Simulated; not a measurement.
# Calculations on WNH7F2

## 1. Relaxation

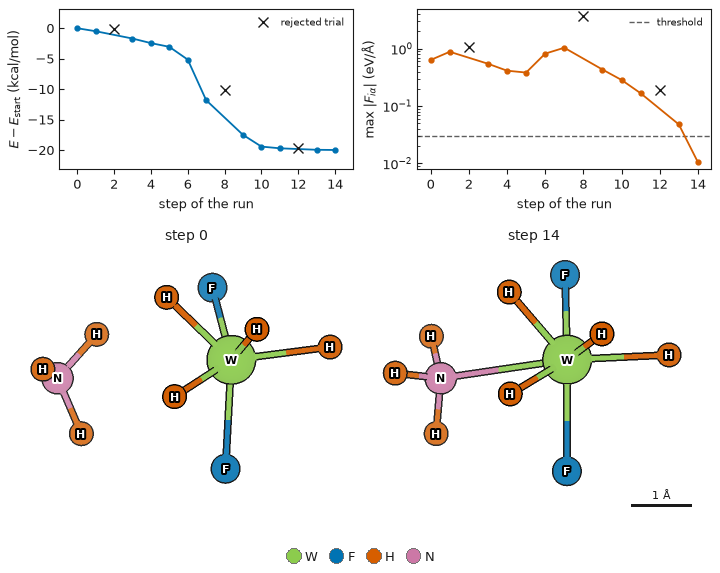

First and last geometry of a relaxation of WNH$_{7}$F$_{2}$, with the history of the run. A ball-and-stick model, seen at a tilt.

The run was meant to prepare an end point of a later path (reaction) calculation, from a guessed geometry; whether the relaxed structure still is that end point isn't judged here.

These are results of an electronic-structure code, RKS B3LYP/def2-SVP, not measurements. (no spin polarisation; force threshold 0.03 eV/Å; at most 50 steps)

### Did the run converge, and what did it change?

It converged. The largest move after the best rigid fit is that of the N atom, 0.69 Å. Largest moves by element: N 0.69 Å, H 0.26 Å, F 0.24 Å, W 0.20 Å. Some distances before and after: N–W 3.274 → 2.392 Å, H–W 3.215 → 2.930 Å, H–W 3.195 → 2.911 Å, F–W 1.869 → 1.900 Å. New bonds form, among them: N–W (3.27 → 2.39 Å). Among the angles between lasting bonds that change: F–W–F 116.0° → 127.6°, F–W–H 102.6° → 93.6°, H–W–F 102.4° → 94.0°. After 11 accepted moves (14 points after the start) the energy has fallen by 20.0 kcal/mol. The largest force component goes from 0.64 to 0.011 eV/Å. The line search rejected the trial steps at points 2, 8, 12 of the run, counted from 0.

## 2. Relaxation

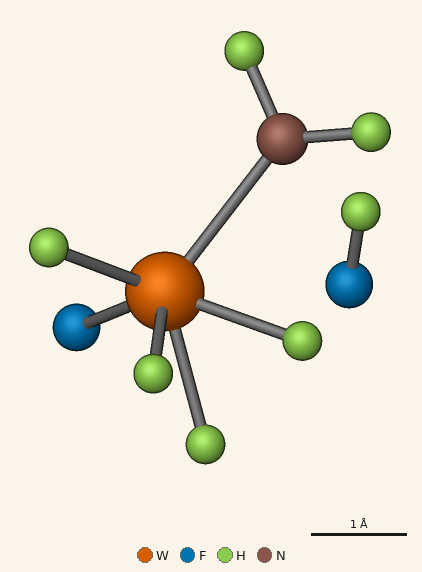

WNH₇F₂, before the relaxation. A ball-and-stick model, seen from a free direction.

The run was meant to prepare an end point of a later path (reaction) calculation, from a guessed geometry; whether the relaxed structure still is that end point isn't judged here.

Level of theory: RKS B3LYP/def2-SVP.

Input
```yaml
crystal:
  periodic: [false, false, false]
  atoms:
    - { symbol: W, position_ang: [0.073001, -0.490879, -0.185786] }
    - { symbol: F, position_ang: [-0.143311, -0.992847, 2.811628] }
    - { symbol: H, position_ang: [0.97012, 0.763302, 0.483736] }
    - { symbol: H, position_ang: [0.323891, 0.853732, -1.17229] }
    - { symbol: H, position_ang: [-0.699497, 0.902819, 0.311453] }
    - { symbol: F, position_ang: [-1.596884, -1.283411, 0.202814] }
    - { symbol: H, position_ang: [0.28589, -0.771468, -1.846797] }
    - { symbol: "N", position_ang: [1.787878, -1.287253, 0.555932] }
    - { symbol: H, position_ang: [2.010589, -2.256201, 0.306449] }
    - { symbol: H, position_ang: [2.586592, -0.823288, 0.982558] }
    - { symbol: H, position_ang: [0.672931, -1.319307, 2.513304] }
basis:
  gaussian: { orbitals: def2-SVP }
hamiltonian:
  xc: b3lyp
relax:
  f_tol: 0.03
  max_steps: 50
```

Command:
```bash
dft run input.yaml --threads 2 --pin off --max-ram 3072MiB --backend cpu --events-out ev --progress --plain --runs-dir out
```

> Predict the outcome.

After 8 geometry steps the energy has fallen by 0.125 eV. Largest force component: 1.2 eV/Å at the start, 0.022 eV/Å at the end. The largest move after the best rigid fit is that of H11, 0.35 Å. Largest moves by element: H 0.35 Å, F 0.34 Å, W 0.13 Å, N 0.11 Å. Among the contacts that change: W1–F2 3.047 → 2.590 Å, W1–H11 2.886 → 2.476 Å, W1–N8 2.031 → 1.994 Å, F2–H11 0.928 → 0.956 Å. Among the angles between lasting bonds that change: F6–W1–N8 120.5° → 126.0°, H4–W1–F6 125.9° → 121.4°, F6–W1–H7 104.1° → 99.9°.

Step by step:

```csv
step,"E − E(0), eV","largest force component, eV/Å"
0,0.0000,1.2235
1,-0.0941,0.4067
2,-0.1053,0.2217
3,-0.1134,0.2952
4,-0.1183,0.0865
5,-0.1212,0.0491
6,-0.1236,0.0625
7,-0.1237,0.2091
8,-0.1250,0.0220
```

Final geometry:

```xyz
11

W     0.0527   -0.5019   -0.0529
F    -0.0973   -1.0221    2.4802
H     0.9670    0.7692    0.5768
H     0.3281    0.7695   -1.1170
H    -0.6989    0.9310    0.3535
F    -1.6776   -1.2249    0.1928
H     0.2964   -0.8772   -1.6920
N     1.7528   -1.2641    0.6570
H     1.9741   -2.2266    0.3780
H     2.5913   -0.8002    0.9970
H     0.7826   -1.2576    2.1896
```

The end point in the same view:

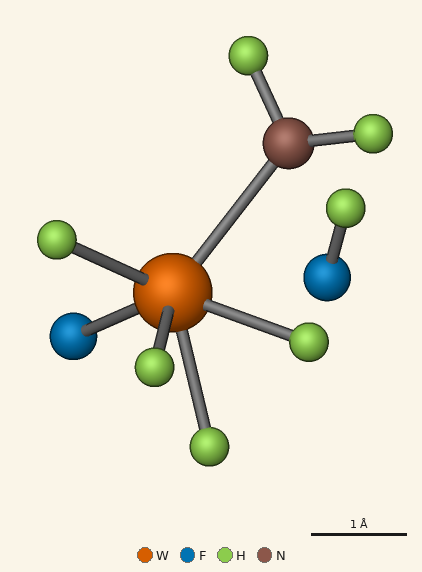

Limits of the set-up: the start holds two separate molecules, 2.3 Å apart at their closest, whose relative position is a soft coordinate and is computed without a dispersion correction.

## 3. Path

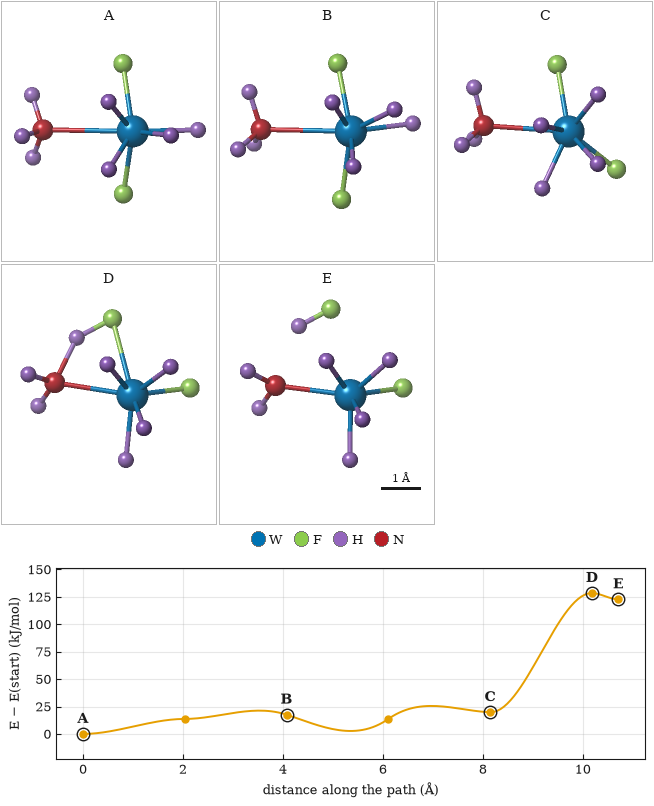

NEB run on WNH7F2. Images are numbered from 0 (start) to 6 (end). Frames A to E are images 0, 2, 4, 5, 6. Style: ball-and-stick. Shown at a tilt.

The calculation used an electronic-structure code, RKS B3LYP/def2-SVP. Set-up: 5 movable images; climbing image; force threshold 0.03 eV/Å; iteration limit 60; starting path through a guess of the saddle point.

Describe the mechanism and the energy profile.

Answer. The highest point, image 5, lies 128.5 kJ/mol above the start and 5.8 kJ/mol above the end; the end is at +122.7 kJ/mol relative to the start. The profile has 2 maxima (images 2, 5) with a dip at image 3 (+13.7 kJ/mol), so the process runs in steps. The path has more than one stage, and so few images may leave a stage unresolved. Breaking: H–N (1.02 → 1.81 Å), F–W (1.90 → 2.59 Å). Forming: F–H (2.52 → 0.96 Å). The band converged in 27 iterations. The largest component of the band force went from 15 to 0.026 eV/Å. The climbing image converged on the top of the path. Its vibrational analysis gives one imaginary mode (438i cm⁻¹), as a transition state must have.

The run took 6.7 min on 2 threads of Intel(R) Xeon(R) CPU @ 2.60GHz (Ice Lake), with other jobs on the host, peak memory 0.27 GiB.
